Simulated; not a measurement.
# C2H4FNaSi: what the fields show

| atom | x (Å) | y (Å) | z (Å) |
| --- | --- | --- | --- |
| C | -1.5121 | -0.6026 | 0.3562 |
| C | -1.4310 | -1.7656 | -0.3434 |
| F | -1.4511 | 0.6826 | -2.0193 |
| Na | -3.2922 | -0.4207 | -1.7345 |
| Si | -1.6318 | 1.1777 | -0.3378 |
| H | -0.2394 | 1.6725 | 0.0086 |
| H | -1.6887 | -0.7074 | 1.4409 |
| H | -1.4939 | -2.7542 | 0.1285 |
| H | -1.1629 | -1.7603 | -1.4137 |

Geometry: r2SCAN-D4/def2-SVP.

Computed with isolated molecule in a Gaussian basis; Kohn-Sham density functional theory, functional PBE0.

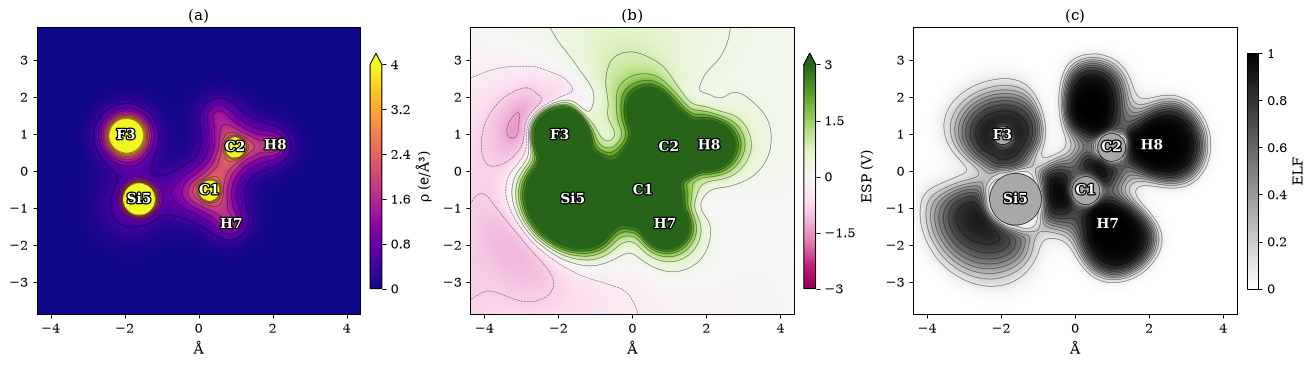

Figure 1. (a) electron density; (b) molecular electrostatic potential; (c) electron localisation function on the plane of atoms C2, C1 and Si5. Grey discs cover the atomic cores in the ELF map.

### Read the bonding off the picture.

- The plane passes through C, F, Si and H nuclei.
- C–C (1.36 Å): the density is about 2.2 e/Å³ at the midpoint; the ELF peaks at about 0.90 between the atoms, as expected for a covalent bond.
- Si–F (1.76 Å): the density is about 0.78 e/Å³ at the midpoint; the ELF peaks at about 0.85 in the valence shell of F, 0.6 Å from its nucleus, and is about 0.55 at the midpoint.
- C–Si (1.91 Å): ρ is about 0.89 e/Å³ halfway; the ELF peaks at about 0.95 between the atoms; a shared electron pair.
- C–H (1.10 Å): ρ is about 2 e/Å³ halfway; the ELF climbs to about 1 towards the hydrogen, as it does in any bond to H: a covalent bond by its length.
- In this plane, outside the dense part of the molecule, the potential is most negative (−1.5 V) near F3.

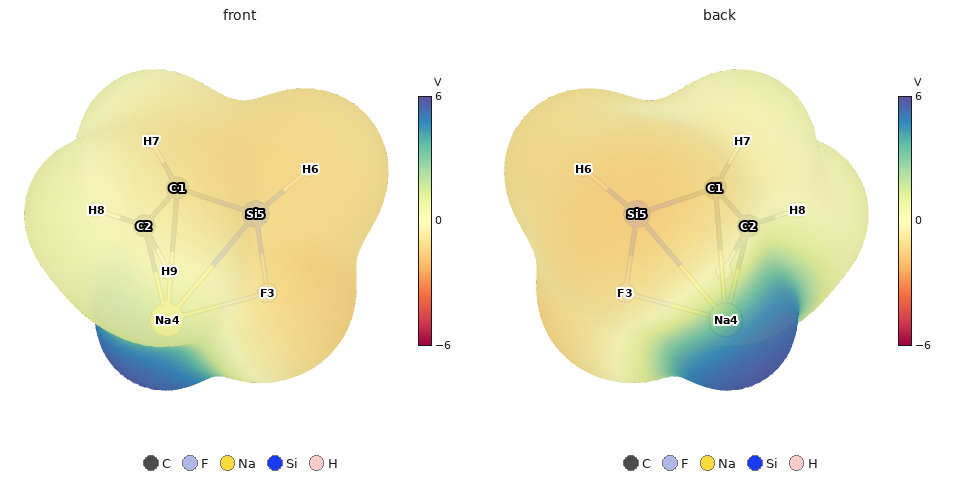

Figure 2. The molecular electrostatic potential painted on the density surface at 0.001 e/bohr³, seen from the front and from behind; red is negative and blue positive.

### Which sites attract a positive test charge, and which a negative one?

A positive charge is drawn to the negative regions and a negative charge to the positive ones. The most negative region (about −1.5 V, or −35 kcal/mol for a unit charge) lies over H6, the most positive (about +5.7 V, or +131 kcal/mol for a unit charge) over Na4.

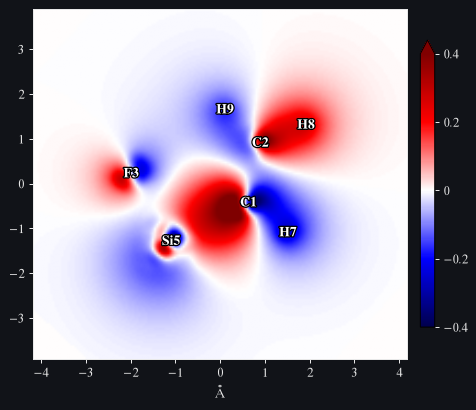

Figure 3. The HOMO−1 on the plane of atoms C1, Si5 and F3 (values in Å⁻³ᐟ²; the overall sign is arbitrary).

### Describe this orbital and give its energy.

Its weight (Hirshfeld) is mainly on C1 (about 35 %), C2 (about 25 %), Si5 (about 15 %) and H6 (about 10 %). Its energy is −7.47 eV.

Timing: the run behind this (9 atoms in its input) took 8.1 s of wall time on 2 threads of Intel Xeon at 2.7 GHz. Command: `dft run input.yaml --threads 2 --pin off --max-ram 4350MiB --events-out events.jsonl --progress --plain --runs-dir runs`. The host was shared, and the program was a development build.
